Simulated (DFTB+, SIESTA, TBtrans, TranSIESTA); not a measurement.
# Transport through ethenedithiolate between two C chains (relaxed at zero bias, lead layers held), part 3 of 6

Which level of theory is enough for the transmission of ethenedithiolate between two C chains (relaxed at zero bias, lead layers held)? The current runs along the third cell vector; the first and last atoms are layers of the leads.

SIESTA 5.4.2, TranSIESTA 5.4.2, TBtrans 5.4.2, DFTB+ 25.1 with libNEGF and DFTB+ 25.1; PBE, numerical atomic orbitals (DZP), PseudoDojo norm-conserving files converted to PSML; other levels are named step by step (the session's first sound run).

So far, transmission at the Fermi level: step 5 (transmission at zero bias, case PBE, DZP) 0.270. Also open channels of the lead: step 5 2.00.

### Step 6. Self-consistent junction under bias, bias 0.5 V

This step: PBE, numerical atomic orbitals (DZP), PseudoDojo norm-conserving files converted to PSML; open system by non-equilibrium Green functions (TranSIESTA 5.4.2).

The lower lead's level is set to +0.25 eV and the upper one's to -0.25 eV. The run starts from the density of the voltage before, since a large jump in bias often fails to converge.

Contents of DEV.fdf:

```
SystemLabel DEV
NumberOfAtoms 22
NumberOfSpecies 3
%block ChemicalSpeciesLabel
  1 6 C
  2 16 S
  3 1 H
%endblock ChemicalSpeciesLabel
LatticeConstant 1.0 Ang
%block LatticeVectors
  9.470796 0.000000 0.000000
  0.000000 9.000000 0.000000
  0.000000 0.000000 25.997007
%endblock LatticeVectors
AtomicCoordinatesFormat Ang
%block AtomicCoordinatesAndAtomicSpecies
  4.735398 4.500000 0.640000 1
  4.735398 4.500000 1.920000 1
  4.735398 4.500000 3.200000 1
  4.735398 4.500000 4.480000 1
  4.735398 4.500000 5.760000 1
  4.735398 4.500000 7.040000 1
  4.627729 4.500001 8.390818 1
  4.541832 4.500001 9.678084 1
  3.500223 4.500004 11.005615 2
  6.275720 4.500002 12.699190 3
  4.125914 4.500002 12.686865 1
  5.344891 4.500002 13.310147 1
  3.195037 4.500002 13.297862 3
  5.970576 4.500004 14.991405 2
  4.928973 4.500000 16.318836 1
  4.843075 4.500001 17.606290 1
  4.735398 4.500000 18.957007 1
  4.735398 4.500000 20.237007 1
  4.735398 4.500000 21.517007 1
  4.735398 4.500000 22.797007 1
  4.735398 4.500000 24.077007 1
  4.735398 4.500000 25.357007 1
%endblock AtomicCoordinatesAndAtomicSpecies
XC.Functional GGA
XC.Authors PBE
PAO.BasisSize DZP
PAO.EnergyShift 0.01 Ry
PAO.SplitNorm 0.15
Mesh.Cutoff 250 Ry
ElectronicTemperature 300 K
Spin non-polarized
MaxSCFIterations 120
SCF.MustConverge true
SCF.DM.Tolerance 0.002
SCF.H.Tolerance 0.03 eV
TS.SCF.DM.Tolerance 0.0001
TS.SCF.H.Tolerance 3.675e-04 Ry
SCF.Mixer.Method Pulay
SCF.Mixer.Weight 0.1
SCF.Mixer.History 4
WriteMullikenPop 1
%block kgrid.MonkhorstPack
  1 0 0 0.0
  0 1 0 0.0
  0 0 6 0.0
%endblock kgrid.MonkhorstPack
%block TS.Elecs
  Left
  Right
%endblock TS.Elecs
%block TS.Elec.Left
  HS ELEC.TSHS
  DM-init bulk
  chemical-potential Left
  semi-inf-direction -A3
  electrode-position 1
  bulk true
  Eta 0.0001 eV
  Out-of-core true
  tbt.Out-of-core false
%endblock TS.Elec.Left
%block TS.Elec.Right
  HS ELEC.TSHS
  DM-init bulk
  chemical-potential Right
  semi-inf-direction +A3
  electrode-position end -1
  bulk true
  Eta 0.0001 eV
  Out-of-core true
  tbt.Out-of-core false
%endblock TS.Elec.Right
%block TS.ChemPots
  Left
  Right
%endblock TS.ChemPots
%block TS.ChemPot.Left
  mu V/2
  contour.eq
    begin
      C-Left
      T-Left
    end
%endblock TS.ChemPot.Left
%block TS.Contour.C-Left
  part circle
  from -40.0 eV + V/2 to -10 kT + V/2
  points 25
  method g-legendre
%endblock TS.Contour.C-Left
%block TS.Contour.T-Left
  part tail
  from prev to inf
  points 10
  method g-fermi
%endblock TS.Contour.T-Left
%block TS.ChemPot.Right
  mu -V/2
  contour.eq
    begin
      C-Right
      T-Right
    end
%endblock TS.ChemPot.Right
%block TS.Contour.C-Right
  part circle
  from -40.0 eV - V/2 to -10 kT - V/2
  points 25
  method g-legendre
%endblock TS.Contour.C-Right
%block TS.Contour.T-Right
  part tail
  from prev to inf
  points 10
  method g-fermi
%endblock TS.Contour.T-Right
TS.Elecs.Neglect.Principal true
TS.Contours.Eq.Pole 2.5 eV
%block TS.Contours.nEq
  neq
%endblock TS.Contours.nEq
%block TS.Contour.nEq.neq
  part line
  from -|V|/2 - 5 kT to |V|/2 + 5 kT
  delta 0.02 eV
  method mid-rule
%endblock TS.Contour.nEq.neq
SaveElectrostaticPotential true
DM.UseSaveDM true
SolutionMethod transiesta
TS.Voltage 0.5 eV
TS.SCF.dQ.Converge false
TS.Contours.nEq.Eta 0.005 eV
```

Started as:

```sh
$ OMP_NUM_THREADS=1 mpirun -n 2 siesta DEV.fdf > dzp.scf0.5.out
```

What it wrote:

```text
[set-up: chosen lines alone; mixer, timer, moment and ruler lines and repeats of a warning are left out throughout]
                           *  WELCOME TO SIESTA  *
reinit: Reading from file DEV.fdf
reinit: System Label: DEV
# WARNING: This information might be incomplete!
siesta: System type = chain
initatomlists: Number of atoms, orbitals, and projectors:     22   270   190
redata: Spin configuration                          = none
redata: Mesh Cutoff                                 =   250.0000 Ry
redata: Max. number of SCF Iter                     =      120
Total number of electrons:    86.000000
siesta: k-grid: Number of k-points = 4
ts: Voltage                                         =    0.5000 Volts
ts: Electronic temperature                          =  300.000000 K
ts: Solution method                                 =    BTD
ts:           >> Electrodes <<
ts: >> Left
ts:   Semi-infinite direction for electrode         = negative wrt. E3
ts:   Chemical shift                                =    0.250000 eV
ts:   Electronic temperature                        =  300.000000 K
ts:   Bulk H, S in electrode region                 =    T
ts: >> Right
ts:   Semi-infinite direction for electrode         = positive wrt. E3
ts:   Chemical shift                                =   -0.250000 eV
ts:   Electronic temperature                        =  300.000000 K
ts:   Bulk H, S in electrode region                 =    T
ts:            >> Residual contour <<
ts:    Number of poles                              =   16
ts:    Number of poles                              =   16
ts:          >> Equilibrium contour <<
ts:         >> non-Equilibrium contour <<
 Left principal cell is perfect!
 Right principal cell is perfect!
Attempting to read DM, EDM from TSDE file... Succeeded...
                     *  WELCOME TO TRANSIESTA  *
InitMesh: MESH = 96 x 90 x 250 = 2160000
InitMesh: Mesh cutoff (required, used) =   250.000   255.585 Ry
[...]
transiesta: Charge distribution, target =     86.00000
Total charge                  [Q]  :     85.93643
Device                        [D]  :     36.41099
Left                          [E1] :    22.36470
Left                 / device [C1] :     1.58032
Right                         [E2] :    22.36470
Right                / device [C2] :     1.58043
Other                         [O]  :      1.63530
Excess charge                [dQ]  : -6.35730E-02
ts-q:         D        E1        C1        E2        C2         dQ
ts-q:    36.395    22.365     1.638    22.365     1.398 -0.204E+00
[...]
iscf     Eharris(eV)        E_KS(eV)     FreeEng(eV)     dDmax    Ef(eV) dHmax(eV)
ts-scf:    1    -4771.295177    -4776.491751    -4776.491751  0.287916 -4.684237  5.470059
ts-q:    36.606    22.365     1.250    22.365     1.641 -0.138E+00
ts-scf:    2    -4762.703857    -4774.409567    -4774.409567  0.888634 -4.684237  9.089713
ts-q:    36.663    22.365     1.624    22.365     1.626  0.278E+00
ts-scf:    3    -4791.778167    -4785.354076    -4785.354076  0.594962 -4.684237  2.532713
ts-q:    36.529    22.365     1.605    22.365     1.607  0.106E+00
ts-scf:    4    -4780.325411    -4782.879720    -4782.879720  0.102296 -4.684237  1.351456
ts-q:    36.360    22.365     1.573    22.365     1.559 -0.143E+00
ts-scf:    5    -4774.714853    -4778.919226    -4778.919226  0.122912 -4.684237  0.660095
ts-q:    36.429    22.365     1.587    22.365     1.583 -0.359E-01
ts-scf:    6    -4782.375825    -4780.648146    -4780.648146  0.045787 -4.684237  0.223622
ts-q:    36.410    22.365     1.583    22.365     1.577 -0.649E-01
ts-scf:    7    -4779.708128    -4780.183152    -4780.183152  0.012906 -4.684237  0.014933
ts-q:    36.412    22.365     1.584    22.365     1.578 -0.613E-01
ts-scf:    8    -4780.301740    -4780.242016    -4780.242016  0.001537 -4.684237  0.018450
ts-q:    36.410    22.365     1.584    22.365     1.577 -0.641E-01
ts-scf:    9    -4780.148853    -4780.195787    -4780.195787  0.001281 -4.684237  0.005197
ts-q:    36.411    22.365     1.584    22.365     1.577 -0.639E-01
ts-scf:   10    -4780.202380    -4780.199080    -4780.199080  0.000311 -4.684237  0.002690
ts-q:    36.411    22.365     1.584    22.365     1.577 -0.639E-01
ts-scf:   11    -4780.200525    -4780.199792    -4780.199792  0.000080 -4.684237  0.002108
SCF Convergence by DM+H criterion
max |DM_out - DM_in|         :     0.0000795667
max |H_out - H_in|      (eV) :     0.0021081582
     Q(TS) - Q(dev)          :    -0.0638507220
SCF cycle converged after 11 iterations
[...]
siesta: E_KS(eV) =            -3552.4922
[...]
Max    2.755312    constrained
[...]
Max    1.422034    constrained
[...]
transiesta: Charge distribution, target =     86.00000
Total charge                  [Q]  :     85.93615
Device                        [D]  :     36.41056
Left                          [E1] :    22.36470
Left                 / device [C1] :     1.58366
Right                         [E2] :    22.36470
Right                / device [C2] :     1.57723
Other                         [O]  :      1.63530
Excess charge                [dQ]  : -6.38507E-02
[...]
siesta: Final energy (eV):
siesta:  Band Struct. =   -1112.509195
siesta:       Kinetic =    2200.558619
siesta:       Hartree =    4483.166069
siesta:         Edftu =       0.000000
siesta:       Eso     =       0.000000
siesta:    Ext. field =       0.000000
siesta:         Exch. =   -1114.560333
siesta:         Corr. =    -102.184413
siesta:     Bulk bias =       0.000000
siesta:   Exch.-corr. =   -1216.744746
siesta:  Ion-electron =  -10975.385951
siesta:       Ion-ion =    1955.913837
siesta:       Ekinion =       0.000000
siesta: D3 dispersion =       0.000000
siesta:         Total =   -3552.492172
ts:         E-dN  =       0.085211
ts:     Band Stru =    -516.053034
ts:       Kinetic =     910.202770
ts:      Ion-elec =  -10912.737722
ts:         Total =   -4780.199792
siesta:         Fermi =      -4.684237
siesta: Atomic forces (eV/Ang):
siesta:      1    0.000102   -0.000000   -0.452655
siesta:      2    0.000478   -0.000000   -0.012635
siesta:      3    0.001543   -0.000000    0.007820
siesta:      4    0.007033   -0.000000   -0.118758
siesta:      5    0.135276   -0.000001    0.458530
siesta:      6    1.163466   -0.000009    2.755312
siesta:      7   -1.421195    0.000010    0.016140
siesta:      8    0.067553    0.000001    0.492886
siesta:      9   -0.049510   -0.000002   -0.151345
siesta:     10    0.030377    0.000000    0.010248
siesta:     11   -0.008457    0.000001   -0.057985
siesta:     12    0.032685   -0.000001   -0.001212
siesta:     13   -0.025118    0.000001   -0.000869
siesta:     14   -0.085024   -0.000002    0.199128
siesta:     15    0.090576    0.000004   -0.528789
siesta:     16    1.422034    0.000009   -0.126538
siesta:     17   -1.220970   -0.000010   -1.778651
siesta:     18   -0.132595   -0.000001   -0.471152
siesta:     19   -0.006129   -0.000000    0.122714
siesta:     20   -0.001544   -0.000000    0.019466
siesta:     21   -0.000480   -0.000000   -0.039599
siesta:     22   -0.000104   -0.000000   -0.495433
siesta: ----------------------------------------
siesta:    Tot   -0.000001   -0.000000   -0.153376
[...]
WARNING: BASIS_ENTHALPY and BASIS_HARRIS_ENTHALPY files are deprecated. They will be removed in future releases.
[...]
Mulliken Atomic Populations:
Atom #   charge [q] valence [e]  Species
     1     0.000029    3.999971  C
     2    -0.000057    4.000057  C
     3     0.000035    3.999965  C
     4    -0.000658    4.000658  C
     5    -0.022989    4.022989  C
     6     0.049464    3.950536  C
     7    -0.067890    4.067890  C
     8    -0.098826    4.098826  C
     9     0.162880    5.837120  S
    10    -0.195276    1.195276  H
    11     0.190942    3.809058  C
    12     0.186337    3.813663  C
    13    -0.196977    1.196977  H
    14     0.171628    5.828372  S
    15    -0.079970    4.079970  C
    16    -0.063855    4.063855  C
    17     0.049977    3.950023  C
    18    -0.020562    4.020562  C
    19    -0.000387    4.000387  C
    20     0.000035    3.999965  C
    21    -0.000057    4.000057  C
    22     0.000029    3.999971  C
--------------------
 Total     0.063851
[...]
dhscf: Vacuum level (max, mean) =    0.148388   -0.299152 eV
[...]
Job completed
Job completed
```

Wall time 16 s (2 MPI ranks of Intel Xeon 6975P-C (Granite Rapids), shared host); peak memory 0.65 GiB.

This step gave:

| Item | Value |
| --- | --- |
| excess charge of the open region | -0.0639 e |

Electrostatic, mean over the points within 1.5 Å of the atoms' projections. Table of potential energy less that at 0 V, bias 0.5 V by z:

| z (Å) | potential energy less that at 0 V, bias 0.5 V (eV) |
| --- | --- |
| 0 | 0.250 |
| 2 | 0.233 |
| 4 | 0.219 |
| 6 | 0.214 |
| 8 | 0.201 |
| 10 | 0.146 |
| 12 | 0.0542 |
| 14 | -0.0630 |
| 16 | -0.153 |
| 18 | -0.205 |
| 20 | -0.217 |
| 22 | -0.221 |
| 24 | -0.235 |

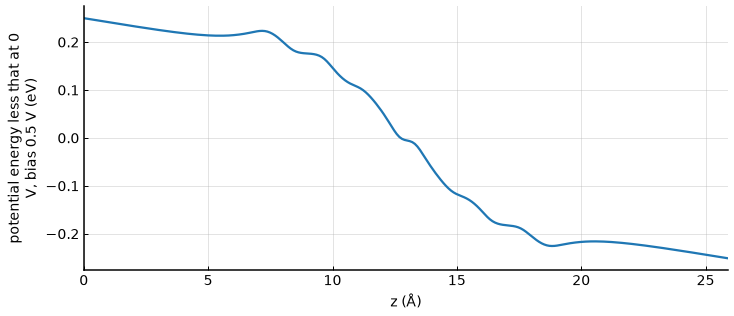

Potential energy less that at 0 V, bias 0.5 V against z.

The open region is not held to a fixed charge; it ends 0.064 electron under neutrality, which can shift levels.

### Step 7. Transmission and current under bias, case PBE, DZP, bias 0.5 V

This step: PBE, numerical atomic orbitals (DZP), PseudoDojo norm-conserving files converted to PSML; open system by non-equilibrium Green functions (TBtrans 5.4.2).

The transmission is formed anew from the Hamiltonian under bias, and the current is its integral weighted by the difference of the leads' Fermi functions.

Contents of TBT.fdf:

```
TS.Voltage 0.5 eV
%block TBT.k
  1 0 0 0.0
  0 1 0 0.0
  0 0 1 0.0
%endblock TBT.k
%block TBT.Contour.line
  from -2.0125 eV to 2.0125 eV
  delta 0.025 eV
  method mid-rule
%endblock TBT.Contour.line
TBT.T.Bulk true
TBT.DOS.Gf true
TBT.T.Eig 3
TBT.Elecs.Eta 0.0001 eV
TBT.DOS.A true
TBT.Current.Orb true
%include DEV.fdf
```

Started as:

```sh
$ OMP_NUM_THREADS=1 mpirun -n 2 tbtrans TBT.fdf > dzp.tbt0.5.out
```

What it wrote:

```text
[set-up: chosen lines alone; mixer, timer, moment and ruler lines and repeats of a warning are left out throughout]
                           *  WELCOME TO TBtrans  *
reinit: Reading from file TBT.fdf
reinit: System Label: DEV
tbt: Number of transport k-points = 1
tbt: Electronic temperature (reference)             =  300.0000 K
tbt: Voltage                                        =    0.5000 Volts
tbt:           >> Electrodes <<
tbt: >> Left
tbt:   Chemical shift                               =    0.250000 eV
tbt:   Electronic temperature                       =  300.000000 K
tbt:   Electrode self-energy imaginary Eta          =  0.1000E-03 eV
tbt: >> Right
tbt:   Chemical shift                               =   -0.250000 eV
tbt:   Electronic temperature                       =  300.000000 K
tbt:   Electrode self-energy imaginary Eta          =  0.1000E-03 eV
ts:              >> TBtrans contour <<
 Left principal cell is perfect!
 Right principal cell is perfect!
Region (10): [A]-device
  [ 7 -- 16 ]
  [ 1 -- 6 ]
  [ 17 -- 22 ]
Region (3): [TRI] device region
tbt: [memory] sum of electrode and sparse: 1.404 MB
tbt: Estimated file size of DEV.TBT.nc: 6.437 MB
[...]
Currents (ensure entire Fermi function window):
Left -> Right, V [V] / I [A]: 0.500000     V / 0.528274E-05 A
Left -> Right, V [V] / P [W]: 0.500000     V / -.140953E-05 W
```

The job ended after 3.6 s (2 MPI ranks; peak memory 0.18 GiB).

Numbers from this step:

| Quantity | Value |
| --- | --- |
| transmission at the Fermi level | 0.2685 |
| current | 1.06e-5 A, both spins |

One spin; bias 0.5 V. Transmission against energy, zero at the mean Fermi level:

```csv
energy (eV),transmission
-2.0000,1.04
-1.7500,1.03
-1.5000,0.981
-1.2500,0.874
-1.0000,0.717
-0.7500,0.555
-0.5000,0.424
-0.2500,0.330
0.0000,0.268
0.2500,0.230
0.5000,0.208
0.7500,0.199
1.0000,0.201
1.2500,0.216
1.5000,0.246
1.7500,0.298
2.0000,0.385
```

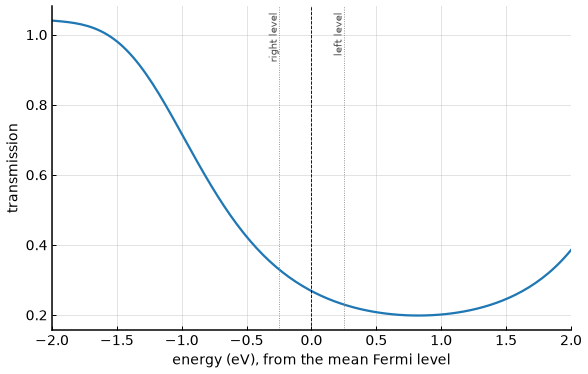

Transmission against energy.

The current is 10.6 μA for both spins, so I/V is 0.273 G0. TBtrans prints one spin, half of that. By hand: Landauer's sum over the window from -0.25 to 0.25 eV: T at five even points is 0.330, 0.296, 0.268, 0.247, 0.230, Simpson's rule gives a mean of 0.272, and I ≈ 77.48 µS × 0.272 × 0.5 V = 10.5 μA, with sharp Fermi edges.

### Step 8. Self-consistent junction under bias, bias 1 V

This step: PBE, numerical atomic orbitals (DZP), PseudoDojo norm-conserving files converted to PSML; open system by non-equilibrium Green functions (TranSIESTA 5.4.2).

The bias moves on to 1 V from the last converged density.

DEV.fdf: that of step 6 with these lines changed.

```diff
@@ -146,3 +146,3 @@
 SolutionMethod transiesta
-TS.Voltage 0.5 eV
+TS.Voltage 1.0 eV
 TS.SCF.dQ.Converge false
```

Started as:

```sh
$ OMP_NUM_THREADS=1 mpirun -n 2 siesta DEV.fdf > dzp.scf1.out
```

What it wrote:

```text
[...]
initatomlists: Number of atoms, orbitals, and projectors:     22   270   190
siesta: k-grid: Number of k-points = 4
ts: Voltage                                         =    1.0000 Volts
Attempting to read DM, EDM from TSDE file... Succeeded...
InitMesh: MESH = 96 x 90 x 250 = 2160000
[...]
iscf     Eharris(eV)        E_KS(eV)     FreeEng(eV)     dDmax    Ef(eV) dHmax(eV)
[...]
ts-scf:   10    -4780.130628    -4780.139007    -4780.139007  0.001235 -4.684237  0.002896
ts-q:    36.409    22.365     1.587    22.365     1.574 -0.650E-01
[...]
ts-q:    36.409    22.365     1.587    22.365     1.574 -0.650E-01
ts-scf:   13    -4780.144110    -4780.141101    -4780.141101  0.000097 -4.684237  0.001759
[...]
SCF Convergence by DM+H criterion
max |DM_out - DM_in|         :     0.0000967275
max |H_out - H_in|      (eV) :     0.0017585930
     Q(TS) - Q(dev)          :    -0.0650144159
SCF cycle converged after 13 iterations
Total charge                  [Q]  :     85.93499
Excess charge                [dQ]  : -6.50144E-02
siesta:         Total =   -3552.433482
siesta:         Fermi =      -4.684237
dhscf: Vacuum level (max, mean) =    0.398400   -0.302289 eV
Job completed
```

Elapsed: 19 s, on 2 MPI ranks; peak memory 0.65 GiB.

This step gave:

* excess charge of the open region: -0.065 e

Electrostatic, mean over the points within 1.5 Å of the atoms' projections. Table of potential energy less that at 0 V, bias 1 V by z:

| z (Å) | potential energy less that at 0 V, bias 1 V (eV) |
| --- | --- |
| 0.0 | 0.500 |
| 2.5 | 0.458 |
| 5.0 | 0.427 |
| 7.5 | 0.438 |
| 10.0 | 0.287 |
| 12.5 | 0.0201 |
| 15.0 | -0.242 |
| 17.5 | -0.377 |
| 20.0 | -0.434 |
| 22.5 | -0.448 |
| 25.0 | -0.487 |

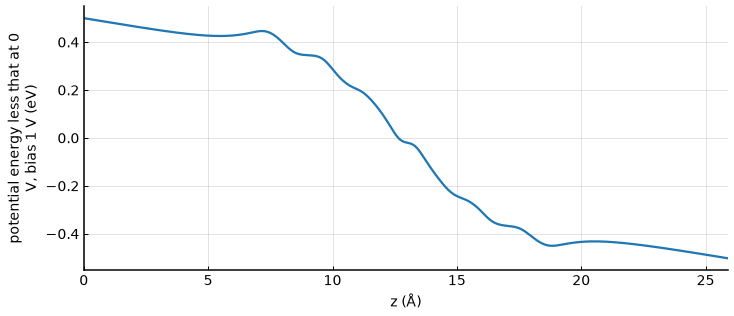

Potential energy less that at 0 V, bias 1 V, plotted against z.

The open region is not held to a fixed charge; it ends 0.065 electron under neutrality, which can shift levels.

### Step 9. Transmission and current under bias, case PBE, DZP, bias 1 V

This step: PBE, numerical atomic orbitals (DZP), PseudoDojo norm-conserving files converted to PSML; open system by non-equilibrium Green functions (TBtrans 5.4.2).

TBT.fdf: that of step 7 with these lines changed.

```diff
@@ -1,2 +1,2 @@
-TS.Voltage 0.5 eV
+TS.Voltage 1.0 eV
 %block TBT.k
```

Started as:

```sh
$ OMP_NUM_THREADS=1 mpirun -n 2 tbtrans TBT.fdf > dzp.tbt1.out
```

What it wrote:

```text
[set-up: chosen lines alone; mixer, timer, moment and ruler lines and repeats of a warning are left out throughout]
                           *  WELCOME TO TBtrans  *
reinit: Reading from file TBT.fdf
reinit: System Label: DEV
tbt: Number of transport k-points = 1
tbt: Electronic temperature (reference)             =  300.0000 K
tbt: Voltage                                        =    1.0000 Volts
tbt:           >> Electrodes <<
tbt: >> Left
tbt:   Chemical shift                               =    0.500000 eV
tbt:   Electronic temperature                       =  300.000000 K
[...]
tbt: >> Right
tbt:   Chemical shift                               =   -0.500000 eV
tbt:   Electronic temperature                       =  300.000000 K
tbt:   Electrode self-energy imaginary Eta          =  0.1000E-03 eV
ts:              >> TBtrans contour <<
 Left principal cell is perfect!
 Right principal cell is perfect!
Region (10): [A]-device
  [ 7 -- 16 ]
  [ 1 -- 6 ]
  [ 17 -- 22 ]
Region (3): [TRI] device region
tbt: [memory] sum of electrode and sparse: 1.404 MB
tbt: Estimated file size of DEV.TBT.nc: 6.437 MB
[...]
Currents (ensure entire Fermi function window):
Left -> Right, V [V] / I [A]:  1.00000     V / 0.108628E-04 A
Left -> Right, V [V] / P [W]:  1.00000     V / -.609700E-05 W
```

Wall time 3.7 s (2 MPI ranks); peak memory 0.19 GiB.

One spin; bias 1 V. Transmission against energy, zero at the mean Fermi level:

```
energy (eV)  transmission
     -2.000          1.03
     -1.800          1.02
     -1.600         0.991
     -1.400         0.929
     -1.200         0.827
     -1.000         0.700
     -0.800         0.572
     -0.600         0.461
     -0.400         0.374
     -0.200         0.310
      0.000         0.265
      0.200         0.234
      0.400         0.214
      0.600         0.202
      0.800         0.198
      1.000         0.202
      1.200         0.213
      1.400         0.233
      1.600         0.266
      1.800         0.316
      2.000         0.392
```

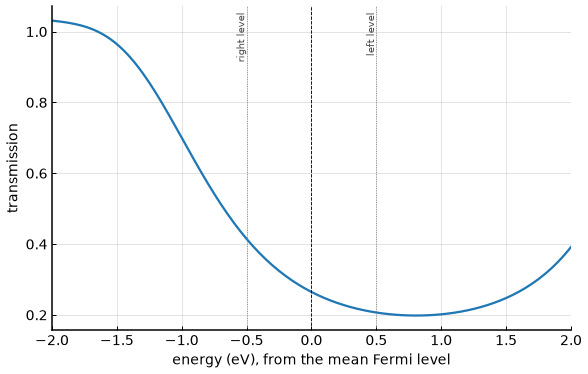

Transmission, plotted against energy.

The current is 21.7 μA for both spins, so I/V is 0.280 G0. TBtrans prints one spin, half of that. By hand: Landauer's sum over the window from -0.5 to 0.5 eV: T at five even points is 0.415, 0.324, 0.265, 0.228, 0.207, Simpson's rule gives a mean of 0.280, and I ≈ 77.48 µS × 0.280 × 1 V = 21.7 μA, with sharp Fermi edges.

(Continued in part 4 of 6.)

[Logs are printed without paths, hosts, clocks, repeated set-up lines and the standing remarks that a program may print on its own settings, such as how far it seeks lower states.]

[Hosts, paths, dates, database ids (printed as entryN), source tags and the programs' standing remarks are cut or masked in the printed files.]

[The hand estimate by Mott's formula is printed only where it lies within 25 % of the full integral.]
